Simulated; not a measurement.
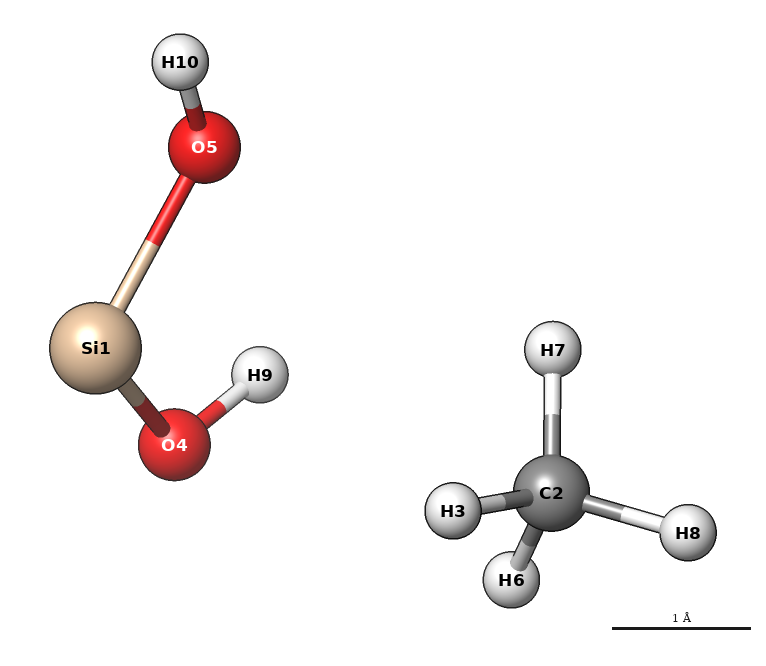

Atoms carry their numbers in the input. The computed structure is the end point of a PBE0-D4/def2-TZVP optimisation. No frequency run is at hand to confirm it as a minimum.

### Describe the coordination of atom 1.

Si1 has 2 neighbours (O4 at 1.64, O5 at 1.66 Å); the arrangement is bent.

### Describe the coordination of atom 2.

C2 has 4 neighbours (H3 at 1.09, H6 at 1.09, H7 at 1.09, H8 at 1.09 Å); the arrangement is tetrahedral.

### What is the geometry at O5?

O5 has 2 neighbours (Si1 at 1.66, H10 at 0.96 Å); the arrangement is bent.

### Describe the coordination of atom 4.

O4 has 2 neighbours (Si1 at 1.64, H9 at 0.96 Å); the arrangement is bent.

The PBE0-D4/def2-TZVP run behind this (10 atoms in its input) took 56 s of wall time on 4 threads of Arm Neoverse V1. The host was shared, so the time is rough. The program was a development build.
